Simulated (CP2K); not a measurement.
# 2-cyanothiophene: bond lengths and angles

2-cyanothiophene (C₅H₃NS), its geometry optimised with PBE in CP2K. Hydrogen atoms carry no label.

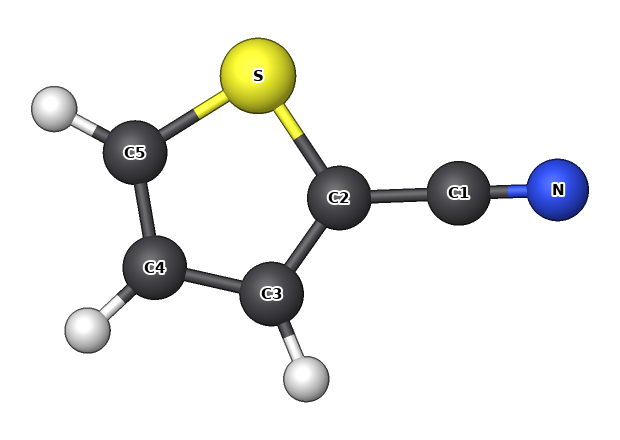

All atoms other than hydrogen lie in one plane, to within 0.01 Å. Among the bonds without hydrogen the shortest is an N–C bond with 1.169 Å, the longest a C–S bond with 1.736 Å.

| bond | length (Å) |
| --- | --- |
| N–C1 | 1.169 |
| C1–C2 | 1.412 |
| C2–C3 | 1.388 |
| C2–S | 1.736 |
| C3–C4 | 1.415 |
| C4–C5 | 1.380 |
| C5–S | 1.711 |

| angle | degrees |
| --- | --- |
| N–C1–C2 | 179.5 |
| C1–C2–C3 | 127.4 |
| C1–C2–S | 121.4 |
| C3–C2–S | 111.1 |
| C2–C3–C4 | 112.4 |
| C3–C4–C5 | 112.5 |
| C4–C5–S | 112.2 |
| C2–S–C5 | 91.7 |

Measured cost: 4.1 min on 2 threads of Arm Neoverse V2, shared host (CP2K, relaxation, PBE, C5H3NS, 10 atoms, basis TZV2P-MOLOPT).
